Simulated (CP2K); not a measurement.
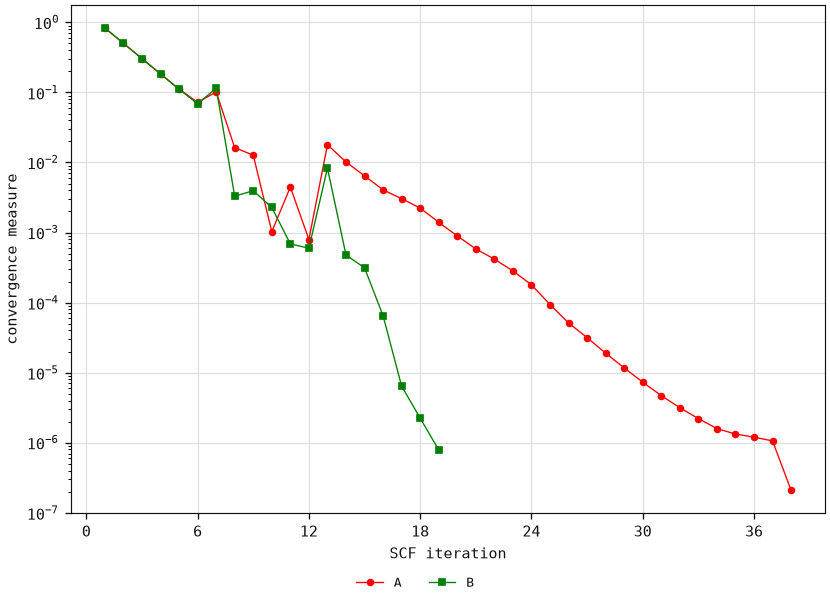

Two SCF runs that differ in one setting.
- system: CH7ClSi3 (SMILES C[Si]1(Cl)[SiH2][SiH2]1)
- method: RHF AM1 in CP2K 2026.2

A: level_shift set to 0.5
B: usual settings

How did each SCF end?

Run B converged in 19 iterations. Run A converged in 38 iterations. A level shift pushes the empty orbitals up, which shortens each step: safer, but slower. Both end at the same energy within 1 meV.

Run times: of two timed runs behind this (inputs of 12 atoms), the shorter took 0.42 s of wall time and the longer 0.46 s, on one thread of Arm Neoverse N1. The hosts were shared with other jobs, which can slow a run.
